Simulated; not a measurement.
## Run report: BSiNH₇F, nudged elastic band

System: BSiNH₇F.
Method: RKS PBE-D4/cc-pVDZ.

It belongs to a series of runs on one base structure; here: band between the two ends. Figures and captions count atoms from 1; the log counts them from 0 in places.

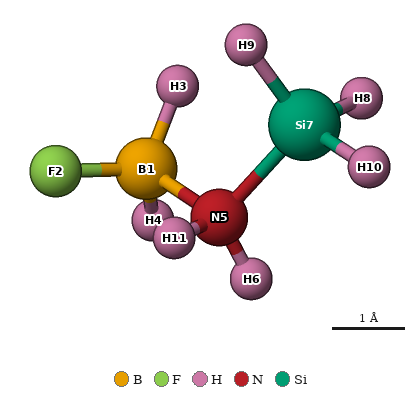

*The starting structure (ball-and-stick view, seen at a tilt; atoms are numbered from 1 in the order of the input).*

Key numbers

```json
{"quantity": "outcome", "value": "converged"}
{"quantity": "highest image above the start", "value": "1.020 eV"}
{"quantity": "highest image above the end", "value": "0.216 eV"}
{"quantity": "hardware", "value": "2 threads of Arm Neoverse V2, 24 GiB of memory available, shared host"}
{"quantity": "wall time", "value": "1.9 min (CPU time 3.7 min)"}
{"quantity": "peak memory", "value": "0.14 GiB"}
```

Notes

Whether the highest image is a saddle point, and of what order, was not checked.

Input file
```yaml
crystal:
  periodic: [false, false, false]
  atoms:
    - { symbol: B, position_ang: [0.153526, -0.363903, 0.040715] }
    - { symbol: F, position_ang: [-0.301197, 0.879212, 0.547297] }
    - { symbol: H, position_ang: [1.393215, -0.456862, 0.016127] }
    - { symbol: H, position_ang: [-0.414825, -0.74107, -0.985283] }
    - { symbol: "N", position_ang: [-0.314778, -1.452062, 1.244792] }
    - { symbol: H, position_ang: [-0.972042, -2.1562, 0.880918] }
    - { symbol: Si, position_ang: [1.214572, -2.169117, 1.969658] }
    - { symbol: H, position_ang: [1.909201, -2.911924, 0.87062] }
    - { symbol: H, position_ang: [1.993413, -1.020036, 2.527664] }
    - { symbol: H, position_ang: [0.810742, -3.123329, 3.071188] }
    - { symbol: H, position_ang: [-0.838525, -0.875607, 1.923904] }
basis:
  gaussian: { orbitals: cc-pVDZ }
hamiltonian:
  xc: pbe
  dispersion: d4
neb:
  order_check: false
  images: 5
  f_tol: 0.05
  max_iterations: 60
  final_atoms:
    - { symbol: B, position_ang: [0.24306325, -0.73913692, -0.39231223] }
    - { symbol: F, position_ang: [-0.53781951, 0.30887185, 2.46450491] }
    - { symbol: H, position_ang: [1.22374146, -0.02971913, -0.31688842] }
    - { symbol: H, position_ang: [-0.55081809, -0.66431389, -1.30919847] }
    - { symbol: "N", position_ang: [0.01214005, -1.68574035, 0.63962318] }
    - { symbol: H, position_ang: [-0.78935366, -2.31747997, 0.5199374] }
    - { symbol: Si, position_ang: [1.18459037, -2.1414322, 1.94553388] }
    - { symbol: H, position_ang: [1.87065585, -3.42266918, 1.5409492] }
    - { symbol: H, position_ang: [2.17061022, -1.02075124, 2.06029435] }
    - { symbol: H, position_ang: [0.42210196, -2.3796643, 3.2189351] }
    - { symbol: H, position_ang: [-0.6156099, -0.29886268, 1.7362211] }
  initial_path:
    images:
      - { positions_ang: [[0.153526, -0.363903, 0.040715], [-0.301197, 0.879212, 0.547297], [1.393215, -0.456862, 0.016127], [-0.414825, -0.74107, -0.985283], [-0.314778, -1.452062, 1.244792], [-0.972042, -2.1562, 0.880918], [1.214572, -2.169117, 1.969658], [1.909201, -2.911924, 0.87062], [1.993413, -1.020036, 2.527664], [0.810742, -3.123329, 3.071188], [-0.838525, -0.875607, 1.923904]] }
      - { positions_ang: [[0.07173939, -0.24929, 0.03228221], [-0.26255044, 0.55934812, 0.92543471], [1.24976577, -0.26349754, -0.16144413], [-0.6365379, -0.53417333, -0.87016841], [-0.15558639, -1.55885685, 1.01348085], [-0.72478885, -2.29305922, 0.5771085], [1.1724947, -2.15693259, 2.00511003], [1.75316083, -3.12425832, 1.28346858], [2.09759785, -1.12256109, 2.38803472], [0.62765911, -2.68573233, 3.12594613], [-0.55965207, -0.96188484, 1.78834682]] }
      - { positions_ang: [[-0.01004721, -0.13467701, 0.02384941], [-0.22390388, 0.23948423, 1.30357242], [1.10631654, -0.07013308, -0.33901527], [-0.85825081, -0.32727666, -0.75505381], [0.00360521, -1.6656517, 0.78216969], [-0.47753569, -2.42991845, 0.273299], [1.1304174, -2.14474819, 2.04056205], [1.59712067, -3.33659265, 1.69631715], [2.20178269, -1.22508618, 2.24840544], [0.44457622, -2.24813566, 3.18070427], [-0.28077915, -1.04816268, 1.65278964]] }
      - { positions_ang: [[-0.09183382, -0.02006401, 0.01541662], [-0.18525731, -0.08037965, 1.68171013], [0.96286731, 0.12323139, -0.5165864], [-1.07996371, -0.12037999, -0.63993922], [0.16279682, -1.77244655, 0.55085854], [-0.23028254, -2.56677767, -0.03051049], [1.0883401, -2.13256378, 2.07601408], [1.4410805, -3.54892697, 2.10916573], [2.30596754, -1.32761126, 2.10877616], [0.26149333, -1.81053899, 3.2354624], [-0.00190622, -1.13444051, 1.51723247]] }
      - { positions_ang: [[0.01979854, -0.25975498, -0.120493], [-0.30277805, 0.04937085, 1.94264172], [1.04982536, 0.07224788, -0.45002041], [-0.90358184, -0.30169129, -0.86302564], [0.11257789, -1.74354448, 0.58044675], [-0.41663958, -2.48367844, 0.15297214], [1.12042352, -2.13551992, 2.03252068], [1.58427228, -3.50684104, 1.91976022], [2.26084843, -1.22532459, 2.09261556], [0.31502954, -2.00024742, 3.2299533], [-0.20647412, -0.85591457, 1.59022868]] }
      - { positions_ang: [[0.1314309, -0.49944595, -0.25640261], [-0.42029878, 0.17912135, 2.20357332], [1.13678341, 0.02126437, -0.38345441], [-0.72719996, -0.48300259, -1.08611205], [0.06235897, -1.71464242, 0.61003496], [-0.60299662, -2.4005792, 0.33645477], [1.15250695, -2.13847606, 1.98902728], [1.72746407, -3.46475511, 1.73035471], [2.21572933, -1.12303791, 2.07645496], [0.36856575, -2.18995586, 3.2244442], [-0.41104201, -0.57738862, 1.66322489]] }
      - { positions_ang: [[0.24306325, -0.73913692, -0.39231223], [-0.53781951, 0.30887185, 2.46450491], [1.22374146, -0.02971913, -0.31688842], [-0.55081809, -0.66431389, -1.30919847], [0.01214005, -1.68574035, 0.63962318], [-0.78935366, -2.31747997, 0.5199374], [1.18459037, -2.1414322, 1.94553388], [1.87065585, -3.42266918, 1.5409492], [2.17061022, -1.02075124, 2.06029435], [0.42210196, -2.3796643, 3.2189351], [-0.6156099, -0.29886268, 1.7362211]] }
```

Run as:
```bash
dft run input.yaml --threads 2 --pin off --max-ram 3072MiB --backend cpu --events-out ev --progress --plain --runs-dir out
```

The program's output
```
Engine: dft, aarch64-unknown-linux-gnu
Functional definition: PBE
  parameter kappa = 0.804
  parameter beta = 0.06672455060314922
  exchange = pbe_x(kappa = kappa, mu = beta*pi^2/3)
  correlation = pbe_c(beta = beta)
1132 factors; their error is unknown
mean field evaluation 1: about -12860.4228 eV, gradient 5.4e1 eV
mean field evaluation 2: about -12847.4789 eV, gradient 9.3e1 eV
mean field evaluation 4: about -12866.5565 eV, gradient 3.0e0 eV
mean field evaluation 8: about -12866.5795 eV, gradient 1.1e-1 eV
mean field evaluation 16: about -12866.5394 eV, gradient 1.0e-4 eV
mean field -12866.53939953 eV, -472.8366016791 hartree, gradient 1.9e-5 eV, S^2 0.000000; 0 other end points of the search recorded, 0 dependent functions left out
the calculation of the forces begins
reference -12866.53943740 eV, -472.8366030708 hartree; 21, 21 occupied and 74, 74 virtual orbitals, 1132 factors
1132 factors; their error is unknown
mean field evaluation 32: about -12865.7406 eV, gradient 5.8e-5 eV
mean field -12865.74056788 eV, -472.8072451574 hartree, gradient 5.8e-5 eV, S^2 0.000000; 0 other end points of the search recorded, 0 dependent functions left out
[... from here on the field's lines of each further geometry are left out, up to the last ...]
NEB iter   1: max|band force component| = 7.174e0 eV/Å  barrier→ = 4.6443 eV  barrier← = 3.8406 eV  Δτ_max = 0.2000 Å  (183 SCF iters)
NEB iter   2: max|band force component| = 3.271e0 eV/Å  barrier→ = 2.6424 eV  barrier← = 1.8387 eV  Δτ_max = 0.1955 Å  (168 SCF iters)
NEB iter   3: max|band force component| = 2.417e0 eV/Å  barrier→ = 1.8735 eV  barrier← = 1.0699 eV  Δτ_max = 0.1888 Å  (148 SCF iters)
NEB iter   4: max|band force component| = 2.584e0 eV/Å  barrier→ = 1.3861 eV  barrier← = 0.5824 eV  Δτ_max = 0.1914 Å  (150 SCF iters)
NEB iter   5: max|band force component| = 2.653e0 eV/Å  barrier→ = 1.3387 eV  barrier← = 0.5351 eV  Δτ_max = 0.1972 Å  (149 SCF iters)
NEB iter   6: max|band force component| = 1.024e0 eV/Å  barrier→ = 1.4220 eV  barrier← = 0.6183 eV  Δτ_max = 0.1496 Å  (138 SCF iters)
NEB iter   7: max|band force component| = 6.669e-1 eV/Å  barrier→ = 1.2818 eV  barrier← = 0.4782 eV  Δτ_max = 0.2000 Å  (138 SCF iters)
NEB iter   8: max|band force component| = 4.664e-1 eV/Å  barrier→ = 1.1630 eV  barrier← = 0.3594 eV  CI = image 4  Δτ_max = 0.1997 Å  (143 SCF iters)
NEB iter   9: max|band force component| = 5.602e-1 eV/Å  barrier→ = 1.0767 eV  barrier← = 0.2730 eV  CI = image 4  Δτ_max = 0.1993 Å  (140 SCF iters)
NEB iter  10: max|band force component| = 3.669e-1 eV/Å  barrier→ = 1.0350 eV  barrier← = 0.2313 eV  CI = image 4  Δτ_max = 0.1991 Å  (136 SCF iters)
NEB iter  11: max|band force component| = 4.189e-1 eV/Å  barrier→ = 1.0233 eV  barrier← = 0.2197 eV  CI = image 4  Δτ_max = 0.1001 Å  (139 SCF iters)
NEB iter  12: max|band force component| = 1.132e-1 eV/Å  barrier→ = 1.0223 eV  barrier← = 0.2186 eV  CI = image 4  Δτ_max = 0.1542 Å  (145 SCF iters)
NEB iter  13: max|band force component| = 1.111e-1 eV/Å  barrier→ = 1.0214 eV  barrier← = 0.2177 eV  CI = image 4  Δτ_max = 0.0775 Å  (142 SCF iters)
NEB iter  14: max|band force component| = 6.535e-2 eV/Å  barrier→ = 1.0205 eV  barrier← = 0.2169 eV  CI = image 4  Δτ_max = 0.0775 Å  (147 SCF iters)
the calculation of the forces begins
reference -12865.70367405 eV, -472.8058893342 hartree; 21, 21 occupied and 74, 74 virtual orbitals, 1132 factors
1132 factors; their error is unknown
mean field evaluation 704: about -12865.5224 eV, gradient 1.8e-5 eV
mean field -12865.52237323 eV, -472.7992266520 hartree, gradient 1.4e-5 eV, S^2 0.000000; 1 other end points of the search recorded, 0 dependent functions left out
the calculation of the forces begins
reference -12865.52241117 eV, -472.7992280463 hartree; 21, 21 occupied and 74, 74 virtual orbitals, 1132 factors
NEB iter  15: max|band force component| = 4.223e-2 eV/Å  barrier→ = 1.0202 eV  barrier← = 0.2165 eV  CI = image 4  Δτ_max = 0.0000 Å  (279 SCF iters)
```

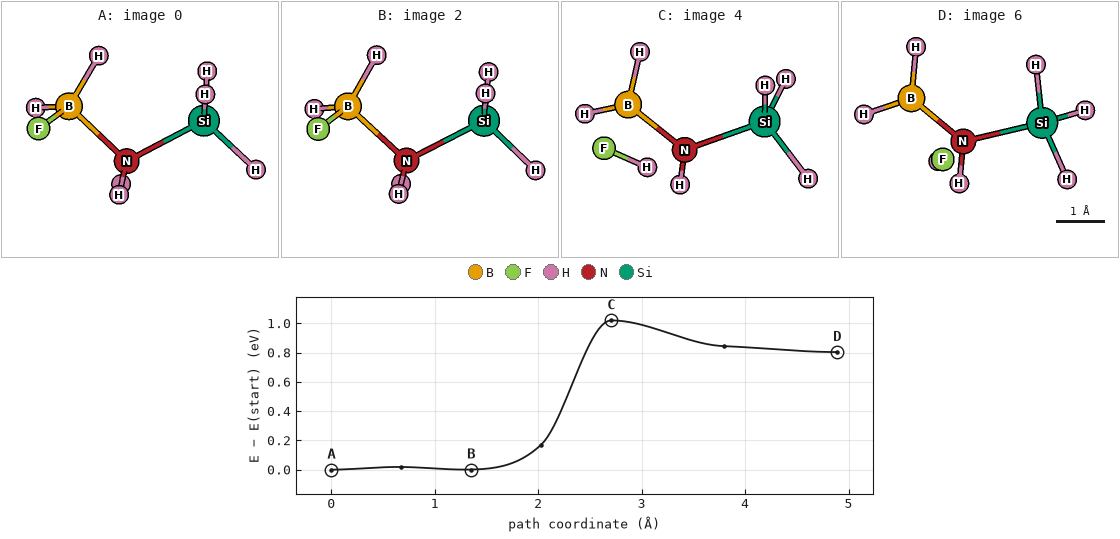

*Images of the last band (counted from 0; ball-and-stick, seen on its broad side) above the energy along the path; the line is a cubic interpolation that uses the forces.*

The highest image is number 4, 1.020 eV above the start and 0.216 eV above the end (the climbing image); the end lies 0.804 eV above the start. The path is 4.89 Å long. The band converged in 15 iterations.

```
Total energy: -12865.70929313 eV, -472.8060958316 hartree
Atom 0 at     0.156925    -0.569248    -0.048745 Å, force    -0.000579    -0.018274    -0.007313 eV/Å
Atom 1 at    -0.656814     0.686712     0.979588 Å, force    -0.005980     0.013977     0.001481 eV/Å
Atom 2 at     1.298241    -0.162670    -0.124485 Å, force     0.006180     0.002389     0.000765 eV/Å
Atom 3 at    -0.557037    -0.651569    -1.025839 Å, force     0.000913     0.003154     0.011552 eV/Å
Atom 4 at    -0.112929    -1.561790     1.072709 Å, force    -0.035455     0.014195    -0.027140 eV/Å
Atom 5 at    -0.897204    -2.201793     0.894621 Å, force    -0.000378     0.000601     0.002595 eV/Å
Atom 6 at     1.237630    -2.276856     2.016494 Å, force     0.023212    -0.014791     0.018800 eV/Å
Atom 7 at     2.058351    -3.229692     1.183662 Å, force     0.002793     0.001960    -0.003405 eV/Å
Atom 8 at     2.092569    -1.137994     2.494590 Å, force    -0.000292     0.003517     0.004188 eV/Å
Atom 9 at     0.644409    -3.027799     3.182356 Å, force    -0.000089     0.002018    -0.001269 eV/Å
Atom 10 at    -0.630838    -0.258200     1.482651 Å, force     0.009675    -0.008746    -0.000254 eV/Å
Dipole moment:    -0.094976    -0.462440     0.290524 e Å
this run last wrote the band of iteration 15 to [file]
```

The last band as extended XYZ (Å, eV, eV/Å)
```
11
Properties=species:S:1:pos:R:3:forces:R:3 image=0 energy=-12866.72942
B     0.1535   -0.3639    0.0407   -0.0001   0.0048   0.0167
F    -0.3012    0.8792    0.5473    0.0033   0.0064  -0.0149
H     1.3932   -0.4569    0.0161   -0.0035   0.0094  -0.0082
H    -0.4148   -0.7411   -0.9853    0.0055  -0.0011   0.0049
N    -0.3148   -1.4521    1.2448    0.0232  -0.0162  -0.0118
H    -0.9720   -2.1562    0.8809   -0.0192  -0.0021   0.0124
Si    1.2146   -2.1691    1.9697    0.0069   0.0049   0.0007
H     1.9092   -2.9119    0.8706   -0.0018  -0.0034   0.0011
H     1.9934   -1.0200    2.5277    0.0057  -0.0009   0.0053
H     0.8107   -3.1233    3.0712   -0.0021  -0.0025  -0.0064
H    -0.8385   -0.8756    1.9239   -0.0180   0.0006   0.0001
11
Properties=species:S:1:pos:R:3:forces:R:3 image=1 energy=-12866.71071
B     0.1746   -0.3816    0.0500   -0.0190   0.0100   0.0142
F     0.0474    0.8661    0.7023   -0.0502  -0.0251   0.0110
H     1.3573   -0.7119   -0.1443    0.0013   0.0599  -0.0274
H    -0.5699   -0.5436   -0.9180   -0.0079   0.0314  -0.0116
N    -0.3493   -1.4994    1.2039    0.0045  -0.0435  -0.0299
H    -0.9028   -2.2458    0.7583    0.0116  -0.0014   0.0005
Si    1.1952   -2.1054    1.9998    0.0187   0.0220   0.0058
H     1.9932   -2.7941    0.9387   -0.0058  -0.0644   0.0289
H     1.8434   -0.8818    2.5688    0.0307  -0.0260  -0.0037
H     0.8291   -3.0834    3.0926   -0.0258   0.0153   0.0362
H    -0.9849   -1.0101    1.8554    0.0419   0.0219  -0.0239
11
Properties=species:S:1:pos:R:3:forces:R:3 image=2 energy=-12866.72833
B     0.1565   -0.3596    0.0262    0.0045  -0.0365   0.0092
F    -0.3483    0.8607    0.5392   -0.0062   0.0466   0.0018
H     1.3975   -0.4099    0.0188    0.0079  -0.0096   0.0035
H    -0.3885   -0.7432   -1.0096    0.0074  -0.0104  -0.0034
N    -0.3017   -1.4728    1.2157    0.0268   0.0111  -0.0095
H    -0.9317   -2.1935    0.8360   -0.0110  -0.0056  -0.0014
Si    1.2125   -2.1571    2.0014   -0.0050  -0.0137  -0.0075
H     1.9597   -2.9040    0.9399   -0.0041   0.0200  -0.0192
H     1.9583   -0.9933    2.5751   -0.0077  -0.0020   0.0001
H     0.7810   -3.1121    3.0907    0.0039   0.0080   0.0112
H    -0.8619   -0.9062    1.8740   -0.0165  -0.0079   0.0152
11
Properties=species:S:1:pos:R:3:forces:R:3 image=3 energy=-12866.55862
B     0.1196   -0.3312   -0.0215   -0.0766   0.2772   0.0278
F    -0.5618    0.7484    0.6913    0.1699   0.1276  -0.3514
H     1.3354   -0.1570   -0.0838    0.0341  -0.0454  -0.0092
H    -0.4682   -0.6677   -1.0448    0.0466  -0.0369  -0.0117
N    -0.1733   -1.5035    1.1310   -0.1160   0.0893   0.0987
H    -0.8783   -2.1910    0.8275   -0.0010   0.0384  -0.0088
Si    1.2283   -2.2417    2.0522    0.0057   0.0100   0.0255
H     2.0234   -3.1356    1.1428   -0.0938   0.0764  -0.0833
H     2.0408   -1.0966    2.5678   -0.0050   0.0321   0.0194
H     0.6402   -3.0611    3.1723    0.0272   0.0041   0.0294
H    -0.6729   -0.7538    1.6729    0.0086  -0.5729   0.2637
11
Properties=species:S:1:pos:R:3:forces:R:3 image=4 energy=-12865.70925
B     0.1569   -0.5692   -0.0487   -0.0006  -0.0183  -0.0073
F    -0.6568    0.6867    0.9796   -0.0060   0.0140   0.0015
H     1.2982   -0.1627   -0.1245    0.0062   0.0024   0.0008
H    -0.5570   -0.6516   -1.0258    0.0009   0.0032   0.0116
N    -0.1129   -1.5618    1.0727   -0.0355   0.0142  -0.0271
H    -0.8972   -2.2018    0.8946   -0.0004   0.0006   0.0026
Si    1.2376   -2.2769    2.0165    0.0232  -0.0148   0.0188
H     2.0584   -3.2297    1.1837    0.0028   0.0020  -0.0034
H     2.0926   -1.1380    2.4946   -0.0003   0.0035   0.0042
H     0.6444   -3.0278    3.1824   -0.0001   0.0020  -0.0013
H    -0.6308   -0.2582    1.4827    0.0097  -0.0087  -0.0003
11
Properties=species:S:1:pos:R:3:forces:R:3 image=5 energy=-12865.88535
B     0.2314   -0.7221   -0.2294   -0.0014  -0.0183  -0.0060
F    -0.8220    0.7434    1.7933   -0.0004  -0.0134   0.0181
H     1.2833   -0.1199   -0.2275   -0.0009   0.0039  -0.0015
H    -0.6218   -0.5576   -1.0749    0.0004   0.0042  -0.0018
N     0.0166   -1.7057    0.7816    0.0125   0.0080  -0.0090
H    -0.8310   -2.2811    0.7042    0.0001  -0.0024  -0.0063
Si    1.2685   -2.2778    1.9449   -0.0085  -0.0031   0.0036
H     2.0402   -3.4339    1.3617    0.0030  -0.0035   0.0043
H     2.1758   -1.1164    2.2244    0.0034   0.0006  -0.0080
H     0.5646   -2.7365    3.1956   -0.0048   0.0105   0.0032
H    -0.6724   -0.1831    1.6339   -0.0034   0.0136   0.0035
11
Properties=species:S:1:pos:R:3:forces:R:3 image=6 energy=-12865.92574
B     0.2431   -0.7391   -0.3923   -0.0093  -0.0097  -0.0016
F    -0.5378    0.3089    2.4645   -0.0024   0.0080   0.0072
H     1.2237   -0.0297   -0.3169    0.0035   0.0015  -0.0031
H    -0.5508   -0.6643   -1.3092    0.0022   0.0039   0.0024
N     0.0121   -1.6857    0.6396    0.0115   0.0080   0.0012
H    -0.7894   -2.3175    0.5199   -0.0127  -0.0088  -0.0065
Si    1.1846   -2.1414    1.9455    0.0008   0.0085   0.0037
H     1.8707   -3.4227    1.5409    0.0024  -0.0032  -0.0013
H     2.1706   -1.0208    2.0603    0.0032  -0.0019   0.0034
H     0.4221   -2.3797    3.2189    0.0003  -0.0034  -0.0004
H    -0.6156   -0.2989    1.7362    0.0004  -0.0029  -0.0050
```
